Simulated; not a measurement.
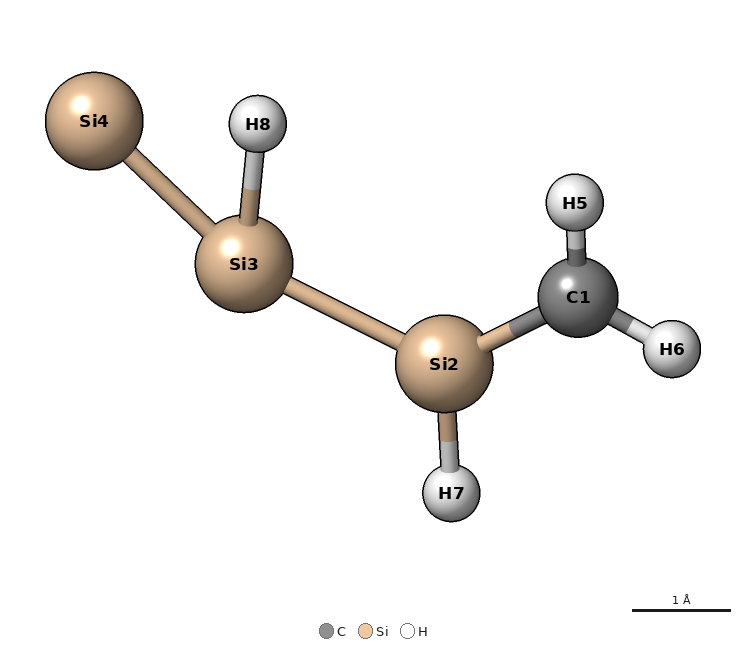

The atoms are numbered. Computed geometry: PBE-D4/def2-SVP optimisation. No frequency run is at hand to confirm it as a minimum.

Describe the coordination of atom 2.

Answer. Si2 has 3 neighbours (C1 at 1.73, Si3 at 2.30, H7 at 1.50 Å); the arrangement is trigonal planar.

What is the geometry at C1?

Answer. C1 has 3 neighbours (Si2 at 1.73, H5 at 1.10, H6 at 1.10 Å); the arrangement is trigonal planar.

Time and hardware: a run of the calculation behind this (8 atoms in its input) needed 16 s of wall time on 2 threads of Intel Xeon Platinum 8259CL. The host was shared with other jobs. The program was a development build.
